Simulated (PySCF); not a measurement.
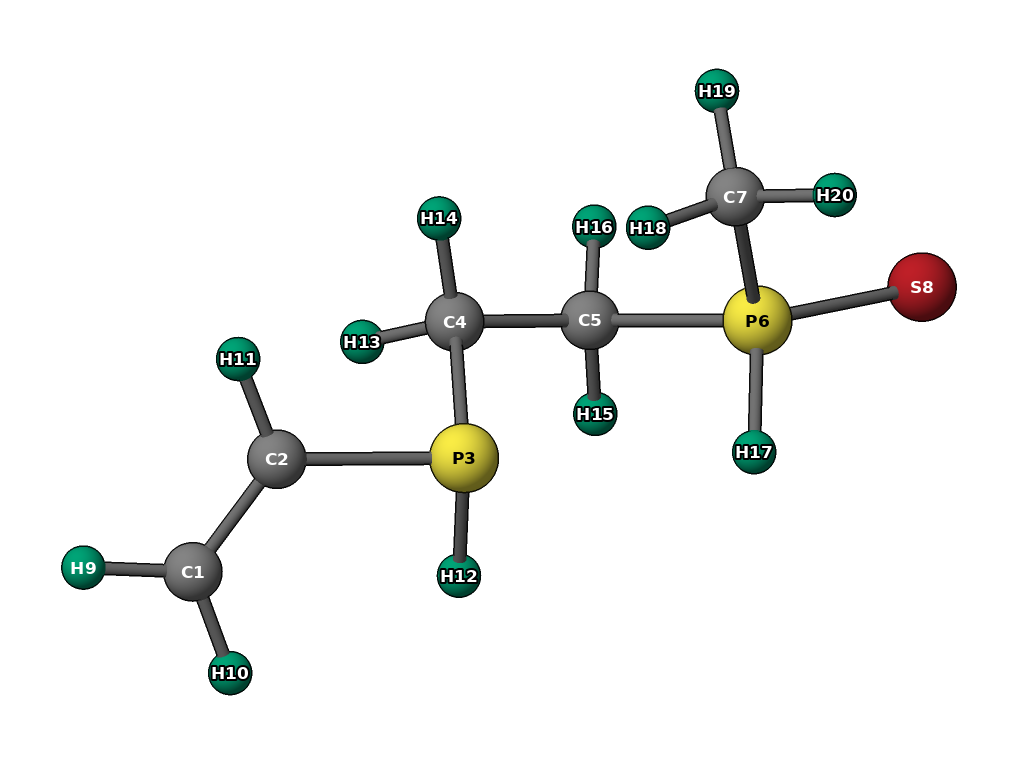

The questions are on ESP-fitted charges. The geometry was computed by an optimisation with GFN2-xTB. No frequency run is at hand to confirm it as a minimum. Level of theory: PBE0/pcSseg-1, gas phase (PySCF 2.14.0).

Which atom carries the highest charge (most positive or least negative)?

Answer. P6 (0.29 e).

And the lowest?

Answer. C7 (−0.65 e).

Give the ESP-fitted charges atom by atom.

```
atom  value (e)
  C1      −0.42
  C2      −0.04
  P3      −0.23
  C4       0.11
  C5      −0.19
  P6       0.29
  C7      −0.65
  S8      −0.42
  H9       0.17
 H10       0.19
 H11       0.13
 H12       0.13
 H13      −0.01
 H14       0.07
 H15       0.09
 H16       0.09
 H17       0.06
 H18       0.18
 H19       0.22
 H20       0.22
```

The geometry is semi-empirical. Around P such bond lengths and angles can be off by a tenth of an ångström or more and by several degrees, and values that hang on the shape move with them.

Run time: the PBE0/pcSseg-1 NMR shielding run behind this (20 atoms in its input) needed 2.3 min of wall time on one thread (processor not recorded).
